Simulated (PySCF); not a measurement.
# Excited-state calculation of C$_{6}$H$_{16}$Si

- system: C$_{6}$H$_{16}$Si
- method: TDDFT PBE/def2-SVPD, vertical, gas phase, core orbitals frozen in the response (PySCF 2.14.0)

The geometry comes from this level: PBE0-D3(BJ)/def2-SVP.

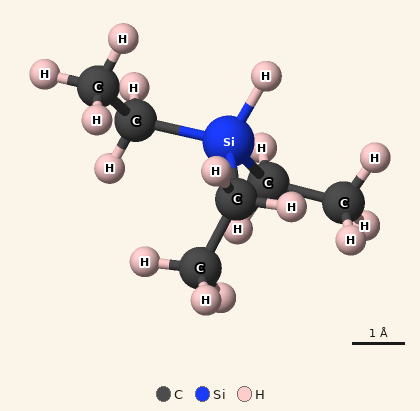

The structure as given in the input (ball-and-stick view, seen at a tilt).

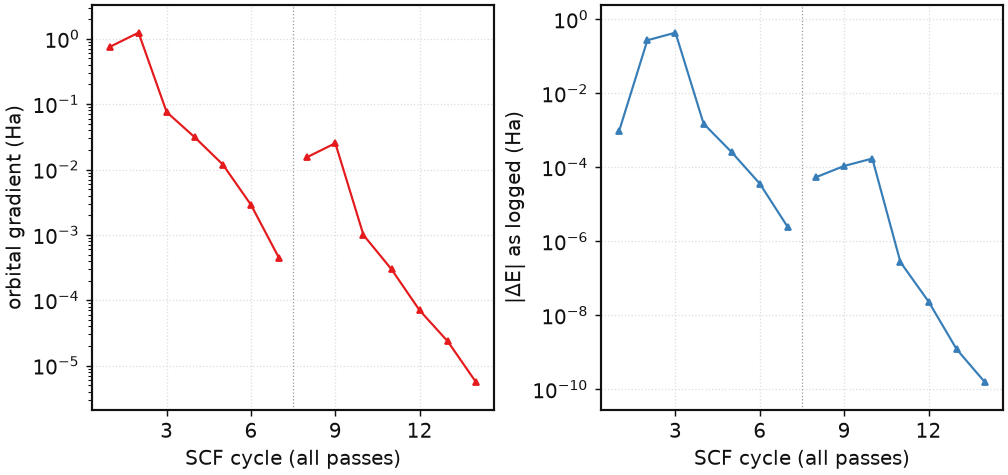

Convergence of the self-consistent field: orbital gradient and size of the energy change against the SCF cycle. The dotted line marks the change from a coarse to the final integration grid. The first 7 cycles use a coarse grid, the final grid takes over at cycle 8, and the field converges after 14 cycles in all.

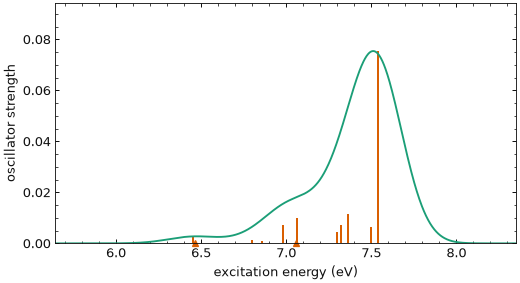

Computed excitations as sticks (degenerate states added up, dark ones marked on the axis), with a Gaussian envelope of 0.35 eV full width at half maximum, scaled to the tallest. Of the 12 states the lowest lies at 6.45 eV (f = 0.003); the strongest line is at 7.54 eV, or 164 nm (f = 0.075).

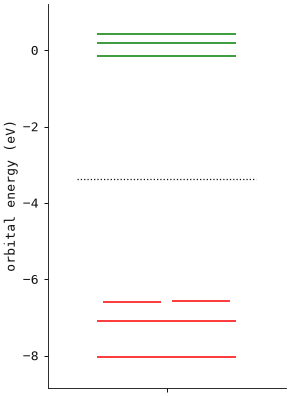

Orbital energies near the frontier; the dotted line parts filled from empty levels, and levels within 0.02 eV of each other stand side by side. Highest filled −6.58 eV, lowest empty −0.15 eV, 6.43 eV apart.

The input that produced these results follows, with the program's output.

Input file
```
{"job": {"kind": "uv", "xc": "PBE", "basis": "def2-SVPD", "nstates": 12, "ntriplets": 4}, "charge": 0, "multiplicity": 1}
C     -1.691679    -1.390604     0.911326
C     -0.550371    -0.517530     1.425092
Si     0.440229     0.345228     0.063163
C     -0.671883     1.497602    -0.941615
C     -1.382926     2.568921    -0.120504
C      1.249007    -0.926017    -1.078782
C      2.172288    -1.915106    -0.373952
H     -2.245360    -1.874092     1.732029
H     -2.422276    -0.805331     0.329645
H     -1.325185    -2.193813     0.251682
H      0.151753    -1.116783     2.030866
H     -0.935791     0.257657     2.110334
H      1.518268     1.162493     0.719537
H     -0.050016     1.962905    -1.726673
H     -1.408197     0.875191    -1.481158
H     -2.051936     2.124923     0.634204
H     -1.999370     3.231191    -0.749201
H     -0.665475     3.206725     0.420501
H      1.800485    -0.372458    -1.859158
H      0.445337    -1.463950    -1.612991
H      2.640361    -2.619767    -1.079794
H      1.628861    -2.517571     0.371685
H      2.986065    -1.398857     0.160364
```

The first line tells a small driver script what to run in PySCF; the rest is the geometry in Å.

The program's output
```
coarse grid: 18064 points
cycle   1  E = -526.7710538039  dE =  9.813e-04  |g| = 7.602e-01  |ddm| = 6.452e+00
cycle   2  E = -526.4998838354  dE =  2.712e-01  |g| = 1.241e+00  |ddm| = 2.517e+00
cycle   3  E = -526.9346923046  dE = -4.348e-01  |g| = 7.567e-02  |ddm| = 1.590e+00
cycle   4  E = -526.9361991098  dE = -1.507e-03  |g| = 3.111e-02  |ddm| = 2.275e-01
cycle   5  E = -526.9364533786  dE = -2.543e-04  |g| = 1.191e-02  |ddm| = 6.545e-02
cycle   6  E = -526.9364893078  dE = -3.593e-05  |g| = 2.881e-03  |ddm| = 1.984e-02
cycle   7  E = -526.9364916767  dE = -2.369e-06  |g| = 4.403e-04  |ddm| = 5.869e-03
final grid: 165128 points
cycle   8  E = -527.0328729010  dE = -5.394e-05  |g| = 1.548e-02  |ddm| = 1.787e-01
cycle   9  E = -527.0327644512  dE =  1.084e-04  |g| = 2.529e-02  |ddm| = 4.604e-02
cycle  10  E = -527.0329364231  dE = -1.720e-04  |g| = 9.953e-04  |ddm| = 2.890e-02
cycle  11  E = -527.0329366962  dE = -2.731e-07  |g| = 2.970e-04  |ddm| = 2.299e-03
cycle  12  E = -527.0329367197  dE = -2.350e-08  |g| = 6.980e-05  |ddm| = 5.372e-04
cycle  13  E = -527.0329367209  dE = -1.204e-09  |g| = 2.345e-05  |ddm| = 1.460e-04
cycle  14  E = -527.0329367210  dE = -1.562e-10  |g| = 5.606e-06  |ddm| = 5.363e-05
converged SCF energy = -527.0329367210

Static polarisability (au): isotropic 105.174, principal 94.180 103.659 117.683

Singlet excitations
state   eV       nm        f      main configurations
  1   6.4543    192.1   0.00257   H->L 1.00
  2   6.4623    191.9   0.00067   H-1->L 1.00
  3   6.7980    182.4   0.00127   H->L+1 0.99
  4   6.8589    180.8   0.00093   H-1->L+1 0.98
  5   6.9836    177.5   0.00714   H-2->L 0.97
  6   7.0548    175.7   0.00056   H->L+2 0.97
  7   7.0608    175.6   0.00999   H-1->L+2 0.99
  8   7.2982    169.9   0.00458   H->L+3 0.99
  9   7.3221    169.3   0.00732   H-1->L+3 0.98
 10   7.3650    168.3   0.01143   H-2->L+1 0.95
 11   7.4984    165.3   0.00631   H->L+4 0.96
 12   7.5398    164.4   0.07540   H-1->L+4 0.96

Triplet excitations (Tamm-Dancoff, eV): 6.3559 6.3970 6.6899 6.7264
```

Results in brief

```json
{"quantity": "outcome", "value": "converged"}
{"quantity": "total energy", "value": "−527.032937 hartree"}
{"quantity": "HOMO", "value": "−6.58 eV"}
{"quantity": "LUMO", "value": "−0.15 eV"}
{"quantity": "dipole moment", "value": "0.61 D"}
{"quantity": "mean polarisability", "value": "105.17 a.u."}
{"quantity": "lowest singlet excitation", "value": "6.45 eV"}
{"quantity": "hardware", "value": "8 threads of AMD EPYC (Zen 5), 32 GiB of memory available, shared host"}
{"quantity": "wall time", "value": "22 s (CPU time 94 s)"}
{"quantity": "peak memory", "value": "1.8 GiB"}
```
